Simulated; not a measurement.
# CH7BN2O2: molecular dynamics

Purpose: to follow the molecule's vibrations and see whether its bonds hold. The start is relaxed first. Runs: 150 steps of 1 fs under a Nosé-Hoover thermostat at 500 K; 150 steps of 0.5 fs at constant energy, with velocities drawn for 400 K. SMILES of the start: NBOC(N)O.

Program: an electronic-structure code. Level of theory: RKS BLYP/STO-3G. These are calculated values, not measurements.

### Step 1. The starting structure

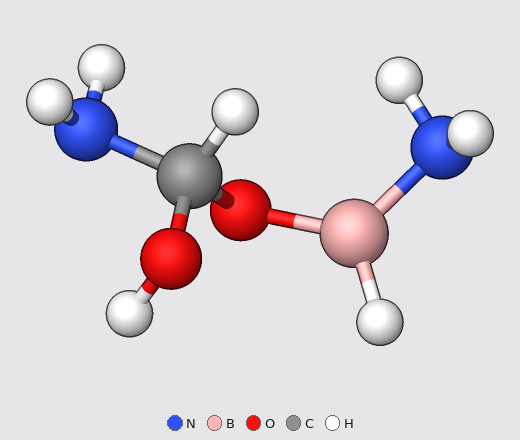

The starting structure, seen from a chosen angle (nitrogen blue, boron pink, oxygen red, carbon grey, hydrogen white).

As a file:

```xyz
13

N    -0.0193   -2.1633    1.3482
B     0.0330   -0.6088    1.4742
O    -0.7612    0.2828    0.5635
C     0.1309    0.6208   -0.5569
N    -0.8011    1.2174   -1.5792
O     1.0763    1.5281   -0.2010
H     0.9126   -2.4637    1.0937
H    -0.6473   -2.3029    0.5119
H     0.7139   -0.1229    2.3692
H     0.5255   -0.2975   -0.9871
H    -0.2304    1.4258   -2.3856
H    -1.4968    0.5246   -1.8356
H     0.5844    2.3247    0.1996
```

### Step 2. Relaxing the start

input.yaml

```yaml
crystal:
  periodic: [false, false, false]
  atoms:
    - { symbol: "N", position_ang: [-0.0193, -2.1633, 1.3482] }
    - { symbol: B, position_ang: [0.033, -0.6088, 1.4742] }
    - { symbol: O, position_ang: [-0.7612, 0.2828, 0.5635] }
    - { symbol: C, position_ang: [0.1309, 0.6208, -0.5569] }
    - { symbol: "N", position_ang: [-0.8011, 1.2174, -1.5792] }
    - { symbol: O, position_ang: [1.0763, 1.5281, -0.201] }
    - { symbol: H, position_ang: [0.9126, -2.4637, 1.0937] }
    - { symbol: H, position_ang: [-0.6473, -2.3029, 0.5119] }
    - { symbol: H, position_ang: [0.7139, -0.1229, 2.3692] }
    - { symbol: H, position_ang: [0.5255, -0.2975, -0.9871] }
    - { symbol: H, position_ang: [-0.2304, 1.4258, -2.3856] }
    - { symbol: H, position_ang: [-1.4968, 0.5246, -1.8356] }
    - { symbol: H, position_ang: [0.5844, 2.3247, 0.1996] }
basis:
  gaussian: { orbitals: STO-3G }
hamiltonian:
  xc: blyp
relax:
  f_tol: 0.02
  max_steps: 40
scf:
  lower_state_search: "off"
```

Started as:

```console
> dft run input.yaml --threads 1 --pin off --max-ram 2048MiB --backend cpu --events-out ev --progress --plain --runs-dir out
```

The program printed:

```text
Warning: RAYON_NUM_THREADS=1 ignored (pool sized by the plan → 1); use --threads N
The last accepted step is kept in <dir> (removed where the run ends without a failure and the disk answers)
Engine: dft, x86_64-unknown-linux-gnu
Functional definition: BLYP
  parameter beta = 0.0042
  parameter a = 0.04918
  parameter b = 0.132
  parameter c = 0.2533
  parameter d = 0.349
  exchange = b88_x(beta = beta)
  correlation = lyp_c(a = a, b = b, c = c, d = d)
these checks for a lower state are left out or cut short: stability, starts, cluster_reference, orbital_swaps, neighbouring_geometries, increment
573 factors; integrals over basis functions are off by at most 2.0e-5 eV
mean field evaluation 1: about -8775.5339 eV, gradient 3.3e1 eV
mean field evaluation 2: about -8762.5254 eV, gradient 7.6e1 eV
mean field evaluation 4: about -8778.8657 eV, gradient 3.8e0 eV
mean field evaluation 8: about -8778.7689 eV, gradient 4.9e-1 eV
mean field evaluation 16: about -8778.7699 eV, gradient 1.0e-5 eV
mean field -8778.76989791 eV, -322.6138432841 hartree, gradient 2.9e-6 eV, S^2 0.000000; 0 other end points of the search recorded, 0 dependent functions left out
[... from here on, the SCF cycles and remarks between the steps are left out, and one step in 2 is shown ...]
relax step   1: F+E_penalty+E_count = -8778.76989791 eV  Δ(F+E_penalty+E_count) = +0.000e0 eV  max|allowed force component| = 4.800e0 eV/Å  Δτ_max = 0.0000 Å  (16 SCF iters, accepted)
relax step   2: F+E_penalty+E_count = -8779.88332917 eV  Δ(F+E_penalty+E_count) = -1.113e0 eV  max|allowed force component| = 1.904e0 eV/Å  Δτ_max = 0.1949 Å  (18 SCF iters, accepted)
relax step   4: F+E_penalty+E_count = -8780.38619276 eV  Δ(F+E_penalty+E_count) = -1.663e-1 eV  max|allowed force component| = 1.402e0 eV/Å  Δτ_max = 0.2000 Å  (17 SCF iters, accepted)
relax step   6: F+E_penalty+E_count = -8780.66324470 eV  Δ(F+E_penalty+E_count) = -1.412e-1 eV  max|allowed force component| = 8.613e-1 eV/Å  Δτ_max = 0.2000 Å  (25 SCF iters, accepted)
relax step   8: F+E_penalty+E_count = -8780.96848256 eV  Δ(F+E_penalty+E_count) = -1.490e-1 eV  max|allowed force component| = 5.664e-1 eV/Å  Δτ_max = 0.1997 Å  (18 SCF iters, accepted)
relax step  10: F+E_penalty+E_count = -8781.16638808 eV  Δ(F+E_penalty+E_count) = -7.405e-2 eV  max|allowed force component| = 5.038e-1 eV/Å  Δτ_max = 0.1938 Å  (18 SCF iters, accepted)
relax step  12: F+E_penalty+E_count = -8781.20172406 eV  Δ(F+E_penalty+E_count) = -3.534e-2 eV  max|allowed force component| = 1.944e-1 eV/Å  Δτ_max = 0.0958 Å  (19 SCF iters, accepted)
relax step  14: F+E_penalty+E_count = -8781.21483642 eV  Δ(F+E_penalty+E_count) = -5.940e-3 eV  max|allowed force component| = 8.382e-2 eV/Å  Δτ_max = 0.0734 Å  (18 SCF iters, accepted)
relax step  16: F+E_penalty+E_count = -8781.21999256 eV  Δ(F+E_penalty+E_count) = -5.156e-3 eV  max|allowed force component| = 4.592e-2 eV/Å  Δτ_max = 0.0878 Å  (19 SCF iters, accepted)
relax step  18: F+E_penalty+E_count = -8781.21617316 eV  Δ(F+E_penalty+E_count) = +8.399e-3 eV  max|allowed force component| = 4.853e-1 eV/Å  Δτ_max = 0.1470 Å  (18 SCF iters, rejected (line search))
relax step  20: F+E_penalty+E_count = -8781.23493666 eV  Δ(F+E_penalty+E_count) = -4.501e-3 eV  max|allowed force component| = 1.161e-1 eV/Å  Δτ_max = 0.0731 Å  (19 SCF iters, accepted)
relax step  22: F+E_penalty+E_count = -8781.23393998 eV  Δ(F+E_penalty+E_count) = +3.977e-3 eV  max|allowed force component| = 4.079e-1 eV/Å  Δτ_max = 0.0974 Å  (19 SCF iters, rejected (line search))
relax step  24: F+E_penalty+E_count = -8781.24749915 eV  Δ(F+E_penalty+E_count) = -3.711e-3 eV  max|allowed force component| = 1.418e-1 eV/Å  Δτ_max = 0.0844 Å  (19 SCF iters, accepted)
relax step  26: F+E_penalty+E_count = -8781.25406638 eV  Δ(F+E_penalty+E_count) = -2.736e-3 eV  max|allowed force component| = 1.592e-1 eV/Å  Δτ_max = 0.0223 Å  (20 SCF iters, accepted)
relax step  28: F+E_penalty+E_count = -8781.14460777 eV  Δ(F+E_penalty+E_count) = +1.095e-1 eV  max|allowed force component| = 8.321e-1 eV/Å  Δτ_max = 0.2000 Å  (18 SCF iters, rejected (line search))
relax step  30: F+E_penalty+E_count = -8781.26148487 eV  Δ(F+E_penalty+E_count) = +3.273e-4 eV  max|allowed force component| = 1.008e-1 eV/Å  Δτ_max = 0.0992 Å  (18 SCF iters, rejected (line search))
relax step  32: F+E_penalty+E_count = -8781.26103294 eV  Δ(F+E_penalty+E_count) = +2.039e-3 eV  max|allowed force component| = 1.432e-1 eV/Å  Δτ_max = 0.0487 Å  (19 SCF iters, rejected (line search))
relax step  34: F+E_penalty+E_count = -8781.26373850 eV  Δ(F+E_penalty+E_count) = -3.037e-4 eV  max|allowed force component| = 2.003e-2 eV/Å  Δτ_max = 0.0244 Å  (20 SCF iters, accepted)
relax step  36: F+E_penalty+E_count = -8781.26414143 eV  Δ(F+E_penalty+E_count) = -1.714e-4 eV  max|allowed force component| = 5.902e-2 eV/Å  Δτ_max = 0.0431 Å  (19 SCF iters, accepted)
relax step  38: F+E_penalty+E_count = -8781.26460872 eV  Δ(F+E_penalty+E_count) = -3.148e-4 eV  max|allowed force component| = 2.682e-2 eV/Å  Δτ_max = 0.0445 Å  (19 SCF iters, accepted)
relax step  40: F+E_penalty+E_count = -8781.26403163 eV  Δ(F+E_penalty+E_count) = +6.412e-4 eV  max|allowed force component| = 1.231e-1 eV/Å  Δτ_max = 0.0669 Å  (19 SCF iters, rejected (line search))
[...]
this run last wrote the structure of step 39 to <dir>
Error: geometry relaxation did not converge after 40 steps: max|allowed force component| = 4.19e-2 eV/Å (threshold 2.0e-2). Raise `relax.max_steps` over both its present limit and 40, loosen `relax.f_tol`, or start from a geometry closer to equilibrium. Where this run's directory can be resumed (`checkpoint.write`), a resume goes on for up to `relax.max_steps` more
```

It took 38 s on 1 thread of AMD EPYC 9B45 (Zen 5), shared host; peak memory 0.15 GiB.

The steps of the relaxation, one in 2:

| step | energy from step 1 (eV) | largest force component (eV/Å) |
| --- | --- | --- |
| 1 | 0.0000 | 4.8004 |
| 3 | -1.4500 | 2.1298 |
| 5 | -1.7522 | 1.3074 |
| 7 | -2.0496 | 0.5871 |
| 9 | -2.3224 | 0.3524 |
| 11x | -2.3774 | 1.5711 |
| 13 | -2.4390 | 0.0824 |
| 15x | -2.3981 | 0.5228 |
| 17 | -2.4547 | 0.1535 |
| 19 | -2.4605 | 0.0870 |
| 21 | -2.4680 | 0.2910 |
| 23 | -2.4739 | 0.1223 |
| 25 | -2.4814 | 0.2742 |
| 27 | -2.4842 | 0.1091 |
| 29 | -2.4919 | 0.0853 |
| 31 | -2.4932 | 0.0490 |
| 33 | -2.4935 | 0.0450 |
| 35 | -2.4941 | 0.0327 |
| 37 | -2.4944 | 0.0513 |
| 39 | -2.4948 | 0.0419 |
| 40x | -2.4941 | 0.1231 |

Step 1 is the start. 8 steps were tried and not accepted (11, 15, 18, 22, 28, 30, 32, 40; marked x where the table lists them). It did not converge within 40 steps.

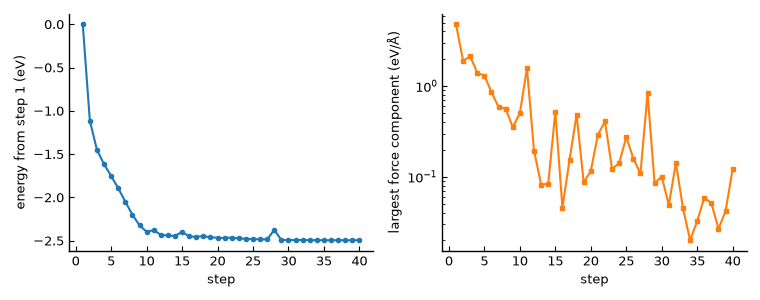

How energy and force went from step to step.

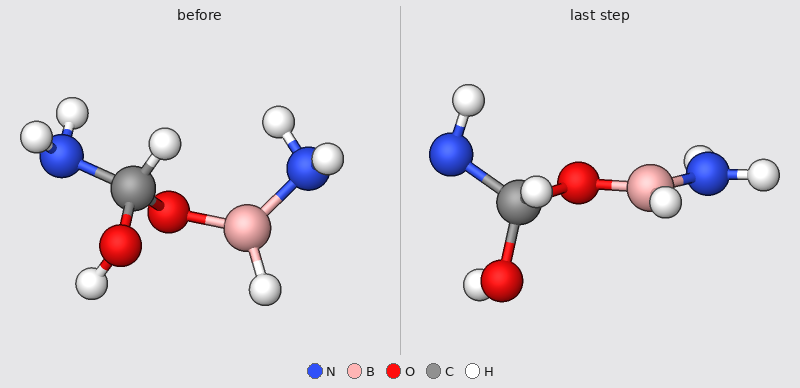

The structure before (left) and after (right), drawn at the same scale.

At the last step: Bond lengths: N1–B2 1.418 Å, B2–O3 1.399 Å, O3–C4 1.515 Å, C4–N5 1.548 Å, C4–O6 1.465 Å, N1–H7 1.046 Å, N1–H8 1.049 Å, B2–H9 1.182 Å, C4–H10 1.126 Å, N5–H11 1.078 Å, N5–H12 1.080 Å, O6–H13 1.045 Å. Angles (14 of 17 angles, heavy atoms first): N1–B2–O3 117.1°, B2–O3–C4 115.3°, O3–C4–N5 107.6°, O3–C4–O6 110.4°, N5–C4–O6 111.6°, N1–B2–H9 118.9°, O3–B2–H9 124.0°, B2–N1–H7 123.1°, B2–N1–H8 124.4°, O3–C4–H10 112.2°, N5–C4–H10 109.1°, O6–C4–H10 105.9°, C4–N5–H11 103.0°, C4–N5–H12 102.5°.

### Step 3. Run 1

150 steps of 1 fs under a Nosé-Hoover thermostat at 500 K, from the relaxed start.

input.yaml

```yaml
crystal:
  periodic: [false, false, false]
  atoms:
    - { symbol: "N", position_ang: [-0.156784, -2.111074, 1.469511] }
    - { symbol: B, position_ang: [0.464057, -1.060217, 0.748425] }
    - { symbol: O, position_ang: [-0.376201, -0.147247, 0.102722] }
    - { symbol: C, position_ang: [0.326518, 1.000046, -0.593947] }
    - { symbol: "N", position_ang: [-0.51541, 1.378939, -1.83694] }
    - { symbol: O, position_ang: [0.481406, 2.134881, 0.320282] }
    - { symbol: H, position_ang: [0.381072, -2.854527, 1.972469] }
    - { symbol: H, position_ang: [-1.194473, -2.229288, 1.570091] }
    - { symbol: H, position_ang: [1.644619, -1.011571, 0.712789] }
    - { symbol: H, position_ang: [1.367752, 0.724941, -0.923606] }
    - { symbol: H, position_ang: [-0.363816, 0.540147, -2.496734] }
    - { symbol: H, position_ang: [-1.524098, 1.186271, -1.503137] }
    - { symbol: H, position_ang: [-0.514142, 2.413799, 0.472974] }
basis:
  gaussian: { orbitals: STO-3G }
hamiltonian:
  xc: blyp
md:
  timestep: 1.0
  n_steps: 150
  ensemble: nvt_nose_hoover
  temperature: 500.0
  initial_velocities: maxwell_boltzmann
  seed: 325177
scf:
  lower_state_search: "off"
```

Started as:

```console
> dft run input.yaml --threads 1 --pin off --max-ram 2048MiB --backend cpu --events-out ev --progress --plain --runs-dir out
```

The program printed (excerpt; [...] marks lines left out):

```text
Warning: RAYON_NUM_THREADS=1 ignored (pool sized by the plan → 1); use --threads N
[...]
[... 1 set-up line as earlier in the session ...]
[...]
570 factors; integrals over basis functions are off by at most 1.8e-5 eV
[...]
mean field -8781.26463131 eV, -322.7055230456 hartree, gradient 4.7e-6 eV, S^2 0.000000; 0 other end points of the search recorded, 0 dependent functions left out
[...]
reference -8781.26492716 eV, -322.7055339180 hartree; 24, 24 occupied and 13, 13 virtual orbitals, 570 factors
md step     0: t =     0.00 fs  T =   500.0 K  F+E_penalty+E_count = -8781.26463131 eV  E_kin = 0.710930 eV  conserved = -8780.55370131 eV  (15 SCF iters)
[...]
md step    18: t =    18.00 fs  T =   260.5 K  F+E_penalty+E_count = -8780.91480150 eV  E_kin = 0.370447 eV  conserved = -8780.54874680 eV  (20 SCF iters)
[...]
md step    36: t =    36.00 fs  T =   249.5 K  F+E_penalty+E_count = -8780.87766268 eV  E_kin = 0.354772 eV  conserved = -8780.54259874 eV  (20 SCF iters)
[...]
md step    54: t =    54.00 fs  T =   235.8 K  F+E_penalty+E_count = -8780.82656050 eV  E_kin = 0.335271 eV  conserved = -8780.54095229 eV  (21 SCF iters)
[...]
md step    72: t =    72.00 fs  T =   256.4 K  F+E_penalty+E_count = -8780.81394220 eV  E_kin = 0.364587 eV  conserved = -8780.54423236 eV  (20 SCF iters)
md step    73: t =    73.00 fs  T =   238.0 K  F+E_penalty+E_count = -8780.78110635 eV  E_kin = 0.338386 eV  conserved = -8780.54004539 eV  (20 SCF iters)
md step    74: t =    74.00 fs  T =   259.5 K  F+E_penalty+E_count = -8780.81274018 eV  E_kin = 0.368961 eV  conserved = -8780.54359747 eV  (19 SCF iters)
```

### Step 4. More of the same log: dynamics from the start

The log, continued (excerpt; [...] marks lines left out):

```text
md step    75: t =    75.00 fs  T =   291.6 K  F+E_penalty+E_count = -8780.86026503 eV  E_kin = 0.414617 eV  conserved = -8780.54825766 eV  (20 SCF iters)
[...]
md step    94: t =    94.00 fs  T =   296.2 K  F+E_penalty+E_count = -8780.79762991 eV  E_kin = 0.421117 eV  conserved = -8780.54286911 eV  (19 SCF iters)
[...]
md step   113: t =   113.00 fs  T =   349.9 K  F+E_penalty+E_count = -8780.81366312 eV  E_kin = 0.497467 eV  conserved = -8780.54722397 eV  (20 SCF iters)
[...]
md step   132: t =   132.00 fs  T =   338.4 K  F+E_penalty+E_count = -8780.73358291 eV  E_kin = 0.481158 eV  conserved = -8780.54635155 eV  (21 SCF iters)
[...]
md step   149: t =   149.00 fs  T =   295.8 K  F+E_penalty+E_count = -8780.63167586 eV  E_kin = 0.420620 eV  conserved = -8780.54063981 eV  (19 SCF iters)
[...]
Atom 5 at     0.606791     1.964807     0.309586 Å, force     1.987351    -0.186771     1.146773 eV/Å
Atom 6 at     0.393744    -2.389594     2.343945 Å, force    -0.935904     0.084311    -0.378329 eV/Å
Atom 7 at    -0.859933    -2.790000     1.210041 Å, force    -0.192847    -0.169530    -0.469449 eV/Å
Atom 8 at     1.067856    -0.233517     1.657705 Å, force    -0.674739    -0.511390    -0.561344 eV/Å
Atom 9 at     1.306255     0.806405    -1.279207 Å, force     0.073124     0.488803     0.082785 eV/Å
Atom 10 at    -0.413442     1.826262    -2.457183 Å, force     0.425240     0.209194    -1.478422 eV/Å
Atom 11 at    -1.433077     0.628420    -1.751726 Å, force     0.611292     0.343498    -0.121177 eV/Å
Atom 12 at    -0.241620     2.493604     0.287802 Å, force    -1.901119     0.978463     0.060110 eV/Å
Dipole moment:    -0.119986    -0.186850    -0.363090 e Å
Checks for a lower state left out: stability, starts, cluster_reference, orbital_swaps, neighbouring_geometries, increment
```

Run time: 2 min. Hardware: 1 thread of AMD EPYC 9B45 (Zen 5), shared host; peak memory 0.1 GiB.

### Step 5. Frames and traces

One step in 8; energies are changes from step 0:

| time (fs) | T (K) | potential energy change (meV/atom) | conserved energy change (meV/atom) |
| --- | --- | --- | --- |
| 0.0 | 500 | 0.0 | 0.00 |
| 8.0 | 209 | 32.7 | 0.83 |
| 16.0 | 247 | 28.8 | 0.86 |
| 24.0 | 236 | 30.1 | 0.59 |
| 32.0 | 222 | 32.4 | 0.78 |
| 40.0 | 300 | 24.4 | 0.61 |
| 48.0 | 258 | 30.0 | 0.44 |
| 56.0 | 309 | 25.5 | 0.47 |
| 64.0 | 245 | 34.8 | 1.21 |
| 72.0 | 256 | 34.7 | 0.73 |
| 80.0 | 352 | 25.9 | 0.57 |
| 88.0 | 300 | 34.1 | 0.83 |
| 96.0 | 337 | 31.6 | 0.50 |
| 104.0 | 394 | 27.7 | 0.57 |
| 112.0 | 300 | 40.6 | 1.15 |
| 120.0 | 434 | 27.9 | 1.07 |
| 128.0 | 401 | 33.2 | 0.48 |
| 136.0 | 281 | 48.2 | 0.93 |
| 144.0 | 289 | 48.8 | 1.13 |
| 150.0 | 321 | 46.1 | 1.01 |

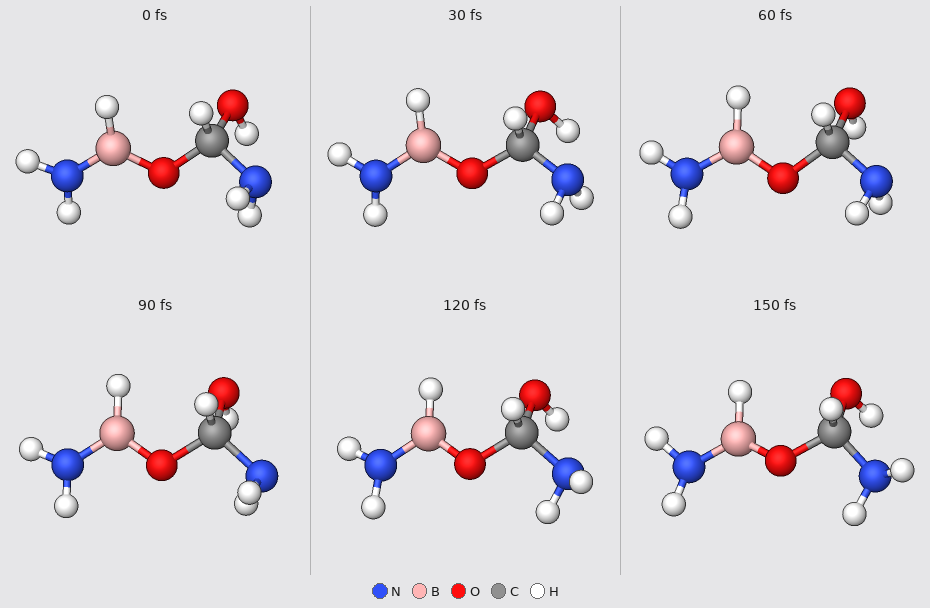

Six frames of the run, seen from a chosen angle. Sticks join atoms within a bonding distance in each frame.

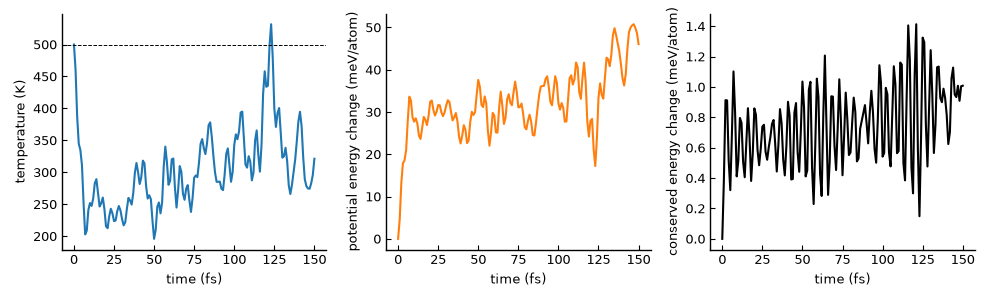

Traces against time; each panel has its own scale. The dashed line is the set temperature.

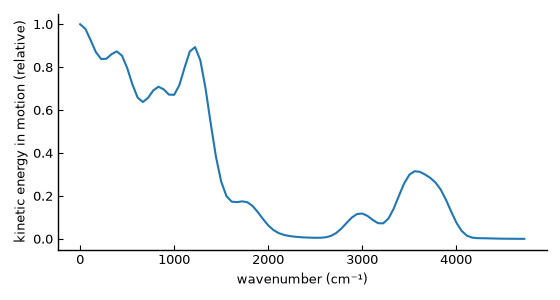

Power spectrum of the mass-weighted velocities; a run of 150 fs resolves no finer than about 440 cm⁻¹.

Maxima of the velocity power spectrum (cm⁻¹, relative height; resolution about 440 cm⁻¹): 390 (87), 830 (71), 1220 (89), 3560 (32).

(Part 1 of 2 ends here.)
